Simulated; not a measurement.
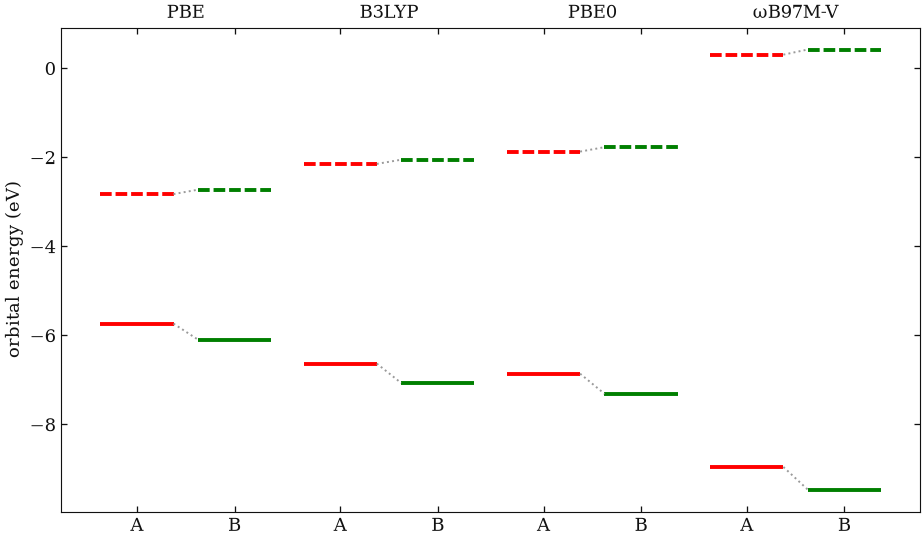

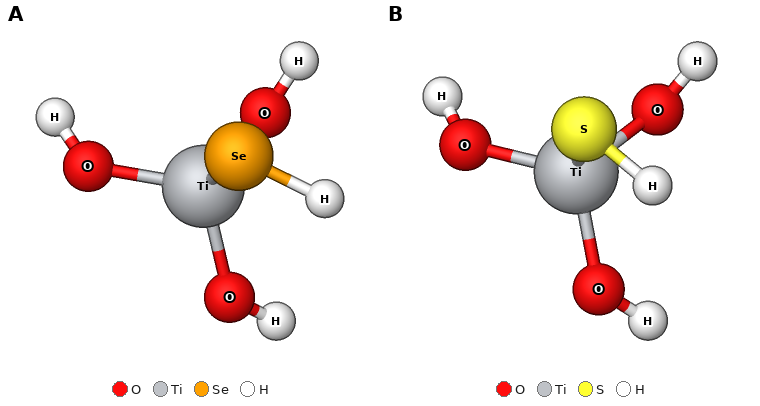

One change: A, TiH₄SeO₃ (SMILES [OH][Ti]([OH])([OH])[SeH]), becomes B, TiH₄SO₃ (SMILES [OH][Ti]([OH])([OH])[SH]). SeH on Ti is replaced by SH. HOMO (solid) and LUMO (dashed) computed in def2-TZVPP at PBE0-D4/def2-TZVP geometries, both minima by their frequencies, gas phase. Empty levels above zero depend strongly on the basis.

> What does the change do to HOMO and LUMO?

PBE: the HOMO falls by 0.36 eV, the LUMO rises by 0.10 eV, and the separation goes from 2.91 to 3.37 eV. B3LYP: the HOMO falls by 0.44 eV, the LUMO rises by 0.09 eV, and the separation goes from 4.48 to 5.02 eV. PBE0: the HOMO falls by 0.45 eV, the LUMO rises by 0.10 eV, and the separation goes from 4.99 to 5.54 eV. ωB97M-V: the HOMO falls by 0.51 eV, the LUMO rises by 0.12 eV, and the separation goes from 9.26 to 9.88 eV.

> Do the functionals agree on the effect?

They agree on the direction for both levels; the HOMO shift lies between −0.51 and −0.36 eV and the LUMO shift between 0.09 and 0.12 eV, while the separations themselves differ by up to 6.5 eV between functionals.
